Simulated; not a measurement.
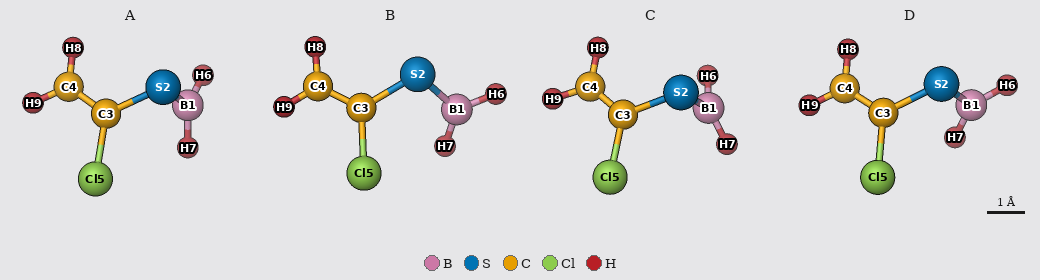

4 geometries from one relaxation of C2H4BClS, in shuffled order. Style: ball-and-stick. Shown at a tilt.

The run prepares the start of a later molecular dynamics calculation, from a guessed geometry.

Computed with an electronic-structure code, RKS B3LYP-D4/STO-3G. (no spin polarisation; force threshold 0.02 eV/Å; at most 40 steps)

Order the frames from highest to lowest energy.

C, A, D, B. They are steps 0, 4, 8, 20, at +38.7 kcal/mol, +19.6 kcal/mol, +2.35 kcal/mol relative to the last. The largest move after the best rigid fit is that of H6, 1.59 Å. By element the largest moves are H 1.59 Å, S 0.87 Å, Cl 0.47 Å, C 0.36 Å, B 0.23 Å. Near-neighbour distances that change, for instance: B1–S2 1.872 → 1.748 Å, C3–C4 1.260 → 1.342 Å, B1–H6 1.245 → 1.168 Å, C4–H9 1.137 → 1.096 Å. Bond angles that change, for instance: B1–S2–C3 91.8° → 104.1°, H8–C4–H9 114.6° → 117.5°, C3–C4–H9 124.6° → 122.0°. Among other motions, groups turn about B1–S2 by about 90°, S2–C3 by about 45°. After 20 geometry steps the energy has fallen by 38.7 kcal/mol. Largest force component: 6.4 eV/Å at the start, 0.012 eV/Å at the end. The run took 22 s on 1 thread of Intel(R) Xeon(R) 6975P-C (Granite Rapids) (shared host), peak memory 0.16 GiB.

Limits of the set-up: STO-3G is a minimal basis, so the numbers are rough.
